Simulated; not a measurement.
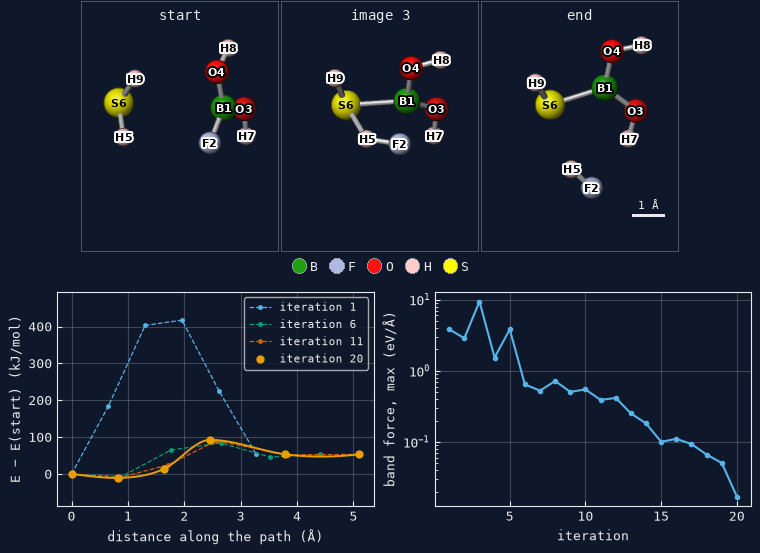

NEB run on BH₄SO₂F, made up at the start of BH2O2F and H₂S. Images are numbered from 0 (start) to 5 (end). The plot follows the band through its iterations. The picture is a ball-and-stick view, seen from a free direction.

Method: RKS SPW92 (LDA)/def2-SVP.

Input
```yaml
crystal:
  periodic: [false, false, false]
  atoms:
    - {symbol: B, position_ang: [-0.526103, 0.399771, 0.733652]}
    - {symbol: F, position_ang: [-0.288676, 1.542834, 0.086747]}
    - {symbol: O, position_ang: [-1.746500, -0.192358, 0.680718]}
    - {symbol: O, position_ang: [0.483920, -0.124250, 1.469941]}
    - {symbol: H, position_ang: [1.192103, 0.546784, -2.147874]}
    - {symbol: S, position_ang: [1.223556, -0.788562, -2.022114]}
    - {symbol: H, position_ang: [-2.363492, 0.261178, 0.102342]}
    - {symbol: H, position_ang: [0.225311, -0.937960, 1.908863]}
    - {symbol: H, position_ang: [1.799881, -0.707538, -0.812375]}
basis:
  gaussian: {orbitals: def2-SVP}
hamiltonian: {xc: lda}
neb:
  images: 4
  climbing: true
  max_iterations: 40
  initial_path: idpp
  spring: 10.0
  final_atoms:
    - {symbol: B, position_ang: [-0.100492, -0.563790, 0.441116]}
    - {symbol: F, position_ang: [-0.540341, 2.105709, -1.385240]}
    - {symbol: O, position_ang: [-1.249401, 0.135980, 0.570294]}
    - {symbol: O, position_ang: [0.380465, -1.324872, 1.452594]}
    - {symbol: H, position_ang: [0.203622, 1.532866, -1.441834]}
    - {symbol: S, position_ang: [0.846007, -0.540451, -1.149490]}
    - {symbol: H, position_ang: [-1.404433, 0.796278, -0.116738]}
    - {symbol: H, position_ang: [-0.160652, -1.249408, 2.245036]}
    - {symbol: H, position_ang: [2.025226, -0.892413, -0.615837]}
```

Command:
```bash
dft run in.yaml --threads 4 --pin off --events-out ev --progress --plain --max-ram 9574MiB
```

### How did the profile develop, and is the result final?

The run is converged, with reservations. The band converged in 20 iterations. The largest component of the band force went from 3.8 to 0.017 eV/Å. The climbing image converged on the top of the path. The largest force component is 0.73 eV/Å at the start and 0.83 eV/Å at the end; unless such forces sit on atoms held in place, that end is no minimum, and the barrier measured from it can be far off. The first iteration put the highest image at 417.3 kJ/mol. Relative to the start the highest point is image 3 at +92.5 kJ/mol and the end lies at +53.3 kJ/mol, but the profile dips to −10.6 kJ/mol at image 1 on the way, so an end point isn't at the bottom of its valley along this path.

Limits of the set-up: the start holds two separate molecules, 2.7 Å apart at their closest, whose relative position is a soft coordinate and is computed without a dispersion correction.

The run took 69 s on 4 threads of Intel Xeon Platinum 8259CL @ 2.50GHz (shared host).
